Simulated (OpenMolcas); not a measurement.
Single-point calculation of C₃H₁₀Si (part 3 of 3)

The same run, continued: C₃H₁₀Si, SMILES C[SiH](C)C; CASSCF/ANO-S-VDZP (OpenMolcas 26.06). The geometry comes from this level: PBE0-D4/def2-TZVP.

Geometry of the input (Å):
```
C  -0.9568  1.0826  -1.0384
Si -0.3388  -0.0146  0.3489
C  1.2394  0.6841  1.0778
C  -0.0513  -1.7567  -0.2776
H  -1.8881  0.6972  -1.4609
H  -1.1459  2.0987  -0.6831
H  -0.2216  1.1413  -1.8459
H  -1.3795  -0.0593  1.4204
H  2.0290  0.7335  0.3228
H  1.6018  0.0635  1.9012
H  1.0818  1.6941  1.4643
H  -0.9688  -2.1840  -0.6898
H  0.7069  -1.7673  -1.0657
H  0.2919  -2.4131  0.5260
```

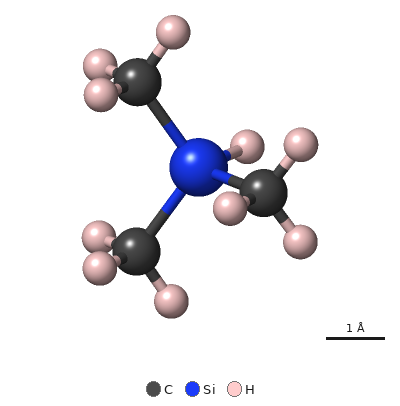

Fig. 1: The structure as given in the input (ball-and-stick view, seen at a tilt).

Output, continued:
```
               1 C1            2 SI2           3 C3            4 C4            5 H5            6 H6
    1 C1       0.000000
    2 SI2      1.873599        0.000000
    3 C3       3.075776        1.873551        0.000000
    4 C4       3.075772        1.873518        3.075796        0.000000
    5 H5       1.092867        2.486436        4.028204        3.285675        0.000000
    6 H6       1.092912        2.486458        3.285045        4.028236        1.766362        0.000000
    7 H7       1.093627        2.483342        3.300239        3.299541        1.767108        1.767215
    8 H8       2.743776        1.494378        2.743840        2.743809        3.022062        3.022622
    9 H9       3.299960        2.483307        1.093587        3.299882        4.304251        3.599388
   10 H10      4.028182        2.486295        1.092916        3.285276        4.887197        4.286082
   11 H11      3.285320        2.486338        1.092849        4.028170        4.286130        3.120525
   12 H12      3.285170        2.486382        4.028220        1.092841        3.121061        4.286365
   13 H13      3.300087        2.483252        3.299623        1.093655        3.600551        4.304092
   14 H14      4.028215        2.486353        3.285557        1.092895        4.286506        4.887283

               7 H7            8 H8            9 H9           10 H10          11 H11          12 H12
    7 H7       0.000000
    8 H8       3.667545        0.000000
    9 H9       3.151946        3.667578        0.000000
   10 H10      4.304323        3.022317        1.767129        0.000000
   11 H11      3.600259        3.022306        1.767191        1.766391        0.000000
   12 H12      3.598958        3.022576        4.303948        4.286318        4.887204        0.000000
   13 H13      3.151314        3.667564        3.151171        3.599329        4.303805        1.767176
   14 H14      4.303876        3.022235        3.599986        3.120987        4.286425        1.766358

              13 H13          14 H14
   13 H13      0.000000
   14 H14      1.767142        0.000000

                    **************************************
                    *    Valence Bond Angles / degree    *
                    **************************************
                          Atom centers                 Phi
                      5 H5       1 C1       6 H6       107.82
                      5 H5       1 C1       7 H7       107.84
                      6 H6       1 C1       7 H7       107.85
                      9 H9       3 C3      10 H10      107.84
                      9 H9       3 C3      11 H11      107.85
                     10 H10      3 C3      11 H11      107.83
                     12 H12      4 C4      13 H13      107.85
                     12 H12      4 C4      14 H14      107.83
                     13 H13      4 C4      14 H14      107.84
--

            Nuclear Potential Energy            175.33263181 au

--- Stop Module: gateway /rc=_RC_ALL_IS_WELL_ ---

--- Start Module: seward ---

                                              &SEWARD

                       available to each process: 1.9 GB of memory, 1 thread

               SEWARD will generate:
                  Multipole Moment integrals up to order  2
                  Kinetic Energy integrals
                  Nuclear Attraction integrals (point charge)
                  One-Electron Hamiltonian integrals
                  Velocity integrals
                  Orbital angular momentum around ( -0.1683  -0.0072   0.1733 )
                  Velocity quadrupole around ( -0.1683  -0.0072   0.1733 )
                  RI decomposed two-electron repulsion integrals stored Cholesky style
                   - acCD auxiliary basis
                   - CD Threshold:   1.00E-04

                   Integrals are discarded if absolute value <: 1.00E-14
                   Integral cutoff threshold is set to       <: 1.00E-16

            Nuclear Potential Energy            175.33263181 au

      Basis set specifications :
      Symmetry species         a
      Basis functions          110

--- Stop Module: seward /rc=_RC_ALL_IS_WELL_ ---
--- Module seward spent 1 second ---

>>> COPY step2.RunFile RUNFIL2

--- Start Module: expbas ---

                                              &EXPBAS

                       available to each process: 1.9 GB of memory, 1 thread

 Header on input orbitals file:
* RASSCF average (pseudo-natural) orbitals

 Information from input runfile
           Number of symmetries    1
      Number of basis functions   34

 Information from expanded basis set runfile
           Number of symmetries    1
      Number of basis functions  110
 New orbitals have been built in file EXPORB
--- Stop Module: expbas /rc=_RC_ALL_IS_WELL_ ---

--- Start Module: rasscf ---

                                              &RASSCF

                       available to each process: 1.9 GB of memory, 1 thread

      Header of the ONEINT file:
      --------------------------

      OrdInt status: non-squared

      Cartesian coordinates in angstrom:
      -----------------------------------------------------
      No.  Label        X            Y            Z
      -----------------------------------------------------
       1   C1        -0.95680000   1.08260000  -1.03840000
       2   SI2       -0.33880000  -0.01460000   0.34890000
       3   C3         1.23940000   0.68410000   1.07780000
       4   C4        -0.05130000  -1.75670000  -0.27760000
       5   H5        -1.88810000   0.69720000  -1.46090000
       6   H6        -1.14590000   2.09870000  -0.68310000
       7   H7        -0.22160000   1.14130000  -1.84590000
       8   H8        -1.37950000  -0.05930000   1.42040000
       9   H9         2.02900000   0.73350000   0.32280000
      10   H10        1.60180000   0.06350000   1.90120000
      11   H11        1.08180000   1.69410000   1.46430000
      12   H12       -0.96880000  -2.18400000  -0.68980000
      13   H13        0.70690000  -1.76730000  -1.06570000
      14   H14        0.29190000  -2.41310000   0.52600000
      -----------------------------------------------------
      Nuclear repulsion energy =  175.33263181

++    Wave function specifications:
      -----------------------------

      Number of closed shell electrons          34
      Number of electrons in active shells       8
      Max number of holes in RAS1 space          0
      Max nr of electrons in RAS3 space          0
      Number of inactive orbitals               17
      Number of active orbitals                  8
      Number of secondary orbitals              85
      Spin quantum number                      0.0
      State symmetry                             1
--

++    Orbital specifications:
      -----------------------

      Symmetry species                           1
                                                 a
      Frozen orbitals                            0
      Inactive orbitals                         17
      Active orbitals                            8
      RAS1 orbitals                              0
      RAS2 orbitals                              8
      RAS3 orbitals                              0
      Secondary orbitals                        85
      Deleted orbitals                           0
      Number of basis functions                110
--

++    CI expansion specifications:
      ----------------------------

      Number of CSFs                          1764
      Number of spin combinations             2485
      Number of determinants                  4900
      Number of root(s) required                 1
      Root chosen for geometry opt.              1
      CI root used                               1

      highest root included in the CI            1
      max. size of the explicit Hamiltonian    200
--

++    Optimization specifications:
      ----------------------------

      RASSCF algorithm: LK RI/DF
      Maximum number of macro iterations       200
      Maximum number of SX iterations          100
      Threshold for RASSCF energy            1.000E-08
      Threshold for max MO rotation          1.000E-01
      Threshold for max BLB element          1.000E-04
      Level shift parameter                  5.000E-01
      Make Quasi-Newton update
--

      The MO-coefficients are taken from the file:
      step2.ExpOrb
      Title:Basis set expanded orbital file EXPORB

      Total molecular charge    0.00

      ************************************************************************************************************************
      *                                            Wave function control section                                             *
      ************************************************************************************************************************

                                         RASSCF iterations: Energy and convergence statistics
                                         ----------------------------------------------------

          iter iter root      energy       change     param      element    value   shift minimum  type update hh:mm:ss
 Nr of preliminary CI iterations:   4
        1   1   13    1  -408.08082849    0.00E+00  -9.27E-02    9  35 1  1.82E-01*  0.00   0.00    SX    NO    0:00:00
        2   3   22    1  -408.42423814   -3.43E-01*  6.16E-02   21  51 1  5.65E-02*  0.00   0.00    SX    NO    0:00:00
        3   3   20    1  -408.46375320   -3.95E-02*  5.54E-02   21  51 1  2.00E-02*  0.00   0.00    SX    NO    0:00:00
        4   3   16    1  -408.46864241   -4.89E-03*  3.83E-02   21  51 1  9.72E-03*  0.00   0.00    SX    NO    0:00:00
        5   3   14    1  -408.46985313   -1.21E-03*  4.18E-02   21  51 1  5.05E-03*  0.00   1.64    QN   YES    0:00:00
        6   4   13    1  -408.47034728   -4.94E-04*  1.76E-02   21  51 1  1.33E-03*  0.00   1.31    QN   YES    0:00:00
        7   3   13    1  -408.47041326   -6.60E-05*  7.01E-03   14  37 1 -3.89E-04*  0.00   1.28    QN   YES    0:00:00
        8   3   13    1  -408.47042943   -1.62E-05*  4.26E-03   19  52 1 -2.10E-04*  0.00   1.33    QN   YES    0:00:00
        9   3   11    1  -408.47043531   -5.88E-06*  2.85E-03   20  49 1 -1.37E-04*  0.00   1.47    QN   YES    0:00:00
       10   3   10    1  -408.47043715   -1.84E-06* -1.14E-03   14  37 1  6.38E-05   0.00   1.36    QN   YES    0:00:00
       11   3   10    1  -408.47043760   -4.48E-07*  4.46E-04   21  51 1  3.59E-05   0.00   1.37    QN   YES    0:00:00
       12   3    9    1  -408.47043769   -9.39E-08*  1.66E-04   21  51 1  2.26E-05   0.00   1.23    QN   YES    0:00:00
       13   1    6    1  -408.47043770   -9.39E-09   5.03E-05   21  83 1  4.43E-06   0.00   1.16    QN   YES    0:00:00
      Convergence after 13 iterations
       14   2    6    1  -408.47043770   -1.58E-09   5.03E-05   21  51 1  5.47E-06   0.00   1.16    QN   YES    0:00:00

      ************************************************************************************************************************
                                                      Wave function printout:
                       occupation of active orbitals, and spin coupling of open shells (u,d: Spin up or down)
      ************************************************************************************************************************

      Note: transformation to natural orbitals
      has been made, which may change the order of the CSFs.

      printout of CI-coefficients larger than  0.05 for root  1
      energy=    -408.470438
      conf/sym  11111111     Coeff  Weight
             1  22220000   0.98372 0.96771
            26  222000ud  -0.05217 0.00272

      Natural orbitals and occupation numbers for root  1
      sym 1:   1.988490   1.982703   1.982701   1.980758   0.013217   0.013215   0.014391   0.024525

      ************************************************************************************************************************
      *                                                    Final results                                                     *
      ************************************************************************************************************************

++    Final optimization conditions:
      ------------------------------

      Average CI energy                            -408.47043770
      RASSCF energy for state  1                   -408.47043770
      Super-CI energy                                -0.00000000
      RASSCF energy change                            0.00000000
      Max change in MO coefficients               6.757E-05
      Max non-diagonal density matrix element     5.030E-05
      Maximum BLB matrix element                  5.467E-06
      (orbital pair  21,  51 in symmetry   1)
      Norm of electronic gradient            1.467E-05
--

      Final state energy(ies):
      ------------------------

::    RASSCF root number  1 Total energy:   -408.47043770
      Von Neumann Entropy (Root   1) =  0.27173

      Mulliken population analysis for root number:  1
      -----------------------------------------------

++    Molecular charges:
      ------------------

      Mulliken charges per centre
      ---------------------------

                C1      SI2     C3      C4      H5      H6      H7      H8      H9      H10     H11     H12
      Total    6.2469 13.9272  6.2469  6.2469  0.9132  0.9132  0.9168  1.1027  0.9168  0.9132  0.9132  0.9132

      N-E     -0.2469  0.0728 -0.2469 -0.2469  0.0868  0.0868  0.0832 -0.1027  0.0832  0.0868  0.0868  0.0868

                H13     H14
      Total    0.9168  0.9132

      N-E      0.0832  0.0868

      Total electronic charge=   42.000000

      Total            charge=   -0.000000
--

      Expectation values of various properties for root number:  1
      -----------------------------------------------------------

++    Molecular properties:
      ---------------------

      Charge (e):
                      =   -0.0000
      Dipole Moment (debye):
      Origin of the operator (angstrom)=   -0.0891   -0.0038    0.0917
                   X=  3.5823E-01               Y=  1.5027E-02               Z= -3.6850E-01           Total=  5.1415E-01
      Quadrupole Moment (debye*angstrom):
      Origin of the operator (angstrom)=   -0.0891   -0.0038    0.0917
                  XX= -3.6315E+01              XY= -1.4839E-02              XZ=  3.5681E-01              YY= -3.5969E+01
                  YZ=  1.5757E-02              ZZ= -3.6336E+01
      In traceless form (debye*angstrom)
                  XX= -1.6259E-01              XY= -2.2259E-02              XZ=  5.3521E-01              YY=  3.5684E-01
                  YZ=  2.3636E-02              ZZ= -1.9425E-01
--

      LoProp population analysis for root number:  1
      -----------------------------------------------

++    LoProp analysis:
      ----------------

++    Static properties:
      ------------------

      LoProp Charges per center

                   C1       SI2      C3       C4       H5       H6       H7       H8       H9       H10
      Nuclear      6.0000  14.0000   6.0000   6.0000   1.0000   1.0000   1.0000   1.0000   1.0000   1.0000
      Electronic  -6.6623 -12.9465  -6.6623  -6.6623  -0.8751  -0.8751  -0.8802  -1.1753  -0.8802  -0.8751

      Total       -0.6623   1.0535  -0.6623  -0.6623   0.1249   0.1249   0.1198  -0.1753   0.1198   0.1249

                   H11      H12      H13      H14
      Nuclear      1.0000   1.0000   1.0000   1.0000
      Electronic  -0.8751  -0.8751  -0.8802  -0.8751

      Total        0.1249   0.1249   0.1198   0.1249
--

      Natural Bond Order analysis for root number:  1

++    Natural Bond Order analysis
      ---------------------------
      Based on LoProp computed density
      -------------------------------------------------------------------------------------
      Atom A       Atom B       Bond Order
      -------------------------------------------------------------------------------------
      NBO located      0.996 non-bonded electrons on atom C1
      NBO located      1.000 non-bonded electrons on atom SI2
      NBO located      0.997 non-bonded electrons on atom SI2
      NBO located      0.999 non-bonded electrons on atom SI2
      NBO located      0.999 non-bonded electrons on atom SI2
      NBO located      0.999 non-bonded electrons on atom SI2
      NBO located      0.996 non-bonded electrons on atom C3
      NBO located      0.996 non-bonded electrons on atom C4
      The remaining   18.056 electrons are to be considered as diffuse
--

--

      Average orbitals are written to the RASORB file
      Natural orbitals for root   1 are written to the RASORB.1 file
      Spin density orbitals for root   1 are written to the SPDORB.1 file

--- Stop Module: rasscf /rc=_RC_ALL_IS_WELL_ ---
--- Module rasscf spent 5 seconds ---

.##################.
.# Happy landing! #.
.##################.

    Timing: Wall=11.05 User=9.92 System=0.90
```

Key numbers:

```tsv
quantity	value
outcome	converged
total energy	−408.470438 hartree
CASSCF energy	−408.470438 hartree
basis functions	110
hardware	1 thread of Intel Xeon (Sapphire Rapids), 16 GiB of memory available, shared host
wall time	11 s
peak memory	0.37 GiB
```

Remarks:

Also noted for this run: an active orbital turned away from the chosen space.
